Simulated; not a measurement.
# Single-point calculation of ZrH2I2O2 (charge +1)

The run: single-point calculation of ZrH2I2O2, charge +1, multiplicity 3. Method and program: UKS PBE0-DH/def2-TZVP.

The geometry comes from this level: PBE0-D4/def2-TZVP.

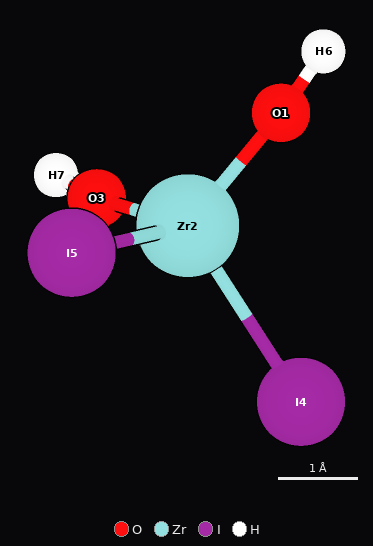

The input geometry (ball-and-stick view, seen at a tilt; atoms are numbered from 1 in the order of the input). Sticks mark near contacts. Bond lengths as drawn: H–O 0.95 Å, I–Zr 2.73 Å and O–Zr 1.89 Å.

Input file
```yaml
crystal:
  periodic: [false, false, false]
  atoms:
    - {symbol: O, position_ang: [-0.980336, 0.715068, 1.206198]}
    - {symbol: Zr, position_ang: [-0.093489, 0.075227, -0.331800]}
    - {symbol: O, position_ang: [1.364669, -1.024661, 0.143540]}
    - {symbol: I, position_ang: [-1.853529, -1.386253, -1.821776]}
    - {symbol: I, position_ang: [0.836853, 2.204933, -1.764447]}
    - {symbol: H, position_ang: [-1.338781, 0.970095, 2.052227]}
    - {symbol: H, position_ang: [2.064613, -1.554408, 0.516047]}
basis:
  gaussian: {orbitals: def2-TZVP, final_grid: {core_spheres: 20, valence_spheres: 16, degree: 47}}
total_charge: 1
magnetization: {spin_polarized: true, initial_magnetization: 2}
hamiltonian: {xc: {name: PBE0-DH}}
accuracy: high
output: {forces: true}
```

Run on 4 threads of Intel Xeon @ 2.50GHz, 15 GiB of memory available, shared host.

Run as:
```bash
dft run in.yaml --threads 4 --pin off --events-out ev --progress --plain --max-ram 11315MiB
```

What the program printed
```
Error: a molecule whose nuclei and cores have a total charge of 80 cannot have a net charge of 1 together with 2 unpaired electrons
```

What the run reported

- outcome: refused by the program

This input holds a deliberate fault: the charge and multiplicity don't fit the number of electrons. The program refused the input: “a molecule whose nuclei and cores have a total charge of 80 cannot have a net charge of 1 together with 2 unpaired electrons”

The run behind this (7 atoms in its input) lasted 0.05 s of wall time on 4 threads of Intel Xeon Platinum 8259CL. The machine was shared, and the program was a development build.
